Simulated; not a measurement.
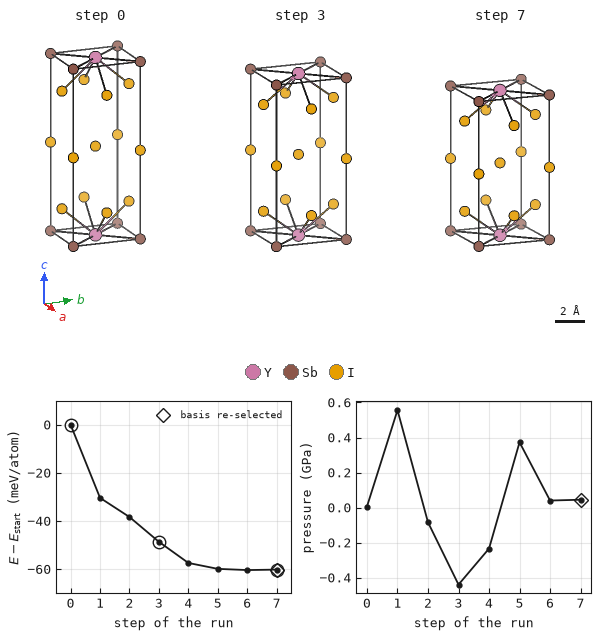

Frames of a relaxation of solid YSbI₆ (a generated structure, set up in Cmmm) (coarse preliminary run), marked on the history of the run. Style: ball-and-stick. Shown: the cell of the calculation, slightly off an axis.

These are results of DFT PBE, scalar-relativistic, plane waves, PAW, not measurements. (plane-wave cutoff 420 eV; k-point mesh 4 × 4 × 2; occupations gaussian; smearing width 0.1 eV; no spin polarisation; cell and atoms relaxed; force threshold 0.04 eV/Å; at most 70 steps)

Q: What happens along the run?

A: The energy falls by 60.2 meV per atom in 6 accepted moves (7 points after the start). Largest force component: 0.37 eV/Å at the start, 0.0092 eV/Å at the end. Pressure: 0.01 GPa at the start and 0.04 GPa at the end. At 1 point the geometry stayed and the basis and grid were re-selected for the new cell (energy shift of 0.2 meV per atom at most each time). The largest moves relative to the cell, 0.21 Å, are those of I atoms. Y and Sb stay in place. Cell: a = b 5.222 → 5.325 Å (+2.0 %), c 12.588 → 10.281 Å (−18.3 %), γ 99.7° → 91.7°. Volume −13.9 %. Some distances before and after: Sb–Y 3.366 → 3.708 Å, I–I 3.366 → 3.708 Å, Sb–Y 3.992 → 3.821 Å, I–Y 3.364 → 3.294 Å. Bond angles that change, for instance: Y–I–Y 101.8° → 107.8°. The space group stays Cmmm (No. 65). Cost: 6.8 min on 1 thread of Intel(R) Xeon(R) Processor @ 2.50GHz (Skylake/Cascade Lake) (shared host), peak memory 0.73 GiB. Energy changes below include the shifts from bases selected anew. From step 0 to 3: I atoms move most (0.02 Å), volume −3.3 %, energy −48.6 meV per atom. From step 3 to 7: I atoms move most (0.19 Å), volume −10.9 %, energy −11.5 meV per atom.

| step | E − E(0), meV/atom | largest force component, eV/Å | pressure, GPa | volume, Å³/atom | note |
| --- | --- | --- | --- | --- | --- |
| 0 | 0.00 | 0.3726 | 0.01 | 42.286 |  |
| 1 | -30.39 | 0.1893 | 0.56 | 43.245 |  |
| 2 | -38.34 | 0.0427 | -0.08 | 42.856 |  |
| 3 | -48.64 | 0.0090 | -0.44 | 40.890 |  |
| 4 | -57.43 | 0.0177 | -0.23 | 38.368 |  |
| 5 | -59.88 | 0.0226 | 0.37 | 35.946 |  |
| 6 | -60.38 | 0.0092 | 0.04 | 36.418 |  |
| 7 | -60.19 | 0.0092 | 0.04 | 36.418 | same geometry, new basis |

Limits of the set-up: without a dispersion correction the spacing of layers or molecules that only dispersion holds together is unreliable.
